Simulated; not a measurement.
```sh
dft run in.yaml --threads 2 --pin off --events-out ev --progress --plain --max-ram 5222MiB
```

```yaml
crystal:
  periodic: [false, false, false]
  atoms:
    - {symbol: H, position_ang: [-0.269465, -0.549812, -2.140199]}
    - {symbol: H, position_ang: [0.092992, 0.080544, -2.309838]}
    - {symbol: Se, position_ang: [-0.458112, 0.409594, 1.513407]}
    - {symbol: H, position_ang: [0.847871, -0.177266, 1.196563]}
    - {symbol: H, position_ang: [-0.165288, 0.364570, 2.950367]}
basis:
  gaussian: {orbitals: "def2-TZVPPD.json"}
hamiltonian: {xc: r2scan, dispersion: d4}
```

Geometry: a pair of rigid molecules at a changed separation.

Work out the structure from the coordinates.

The species is H4Se. Its SMILES string is `[H][H].[SeH2]`. Judged by distances it falls into 2 fragments: H2, H2Se. Coordination: 1 Se bent.

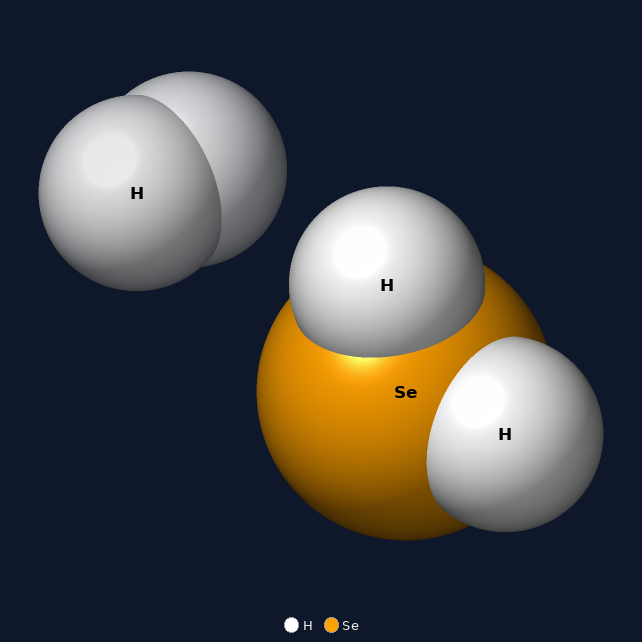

Run time: the r2SCAN-D4/def2-TZVPPD run behind this (5 atoms in its input) needed 1.6 s of wall time on 2 threads (processor not recorded). The program was a development build.
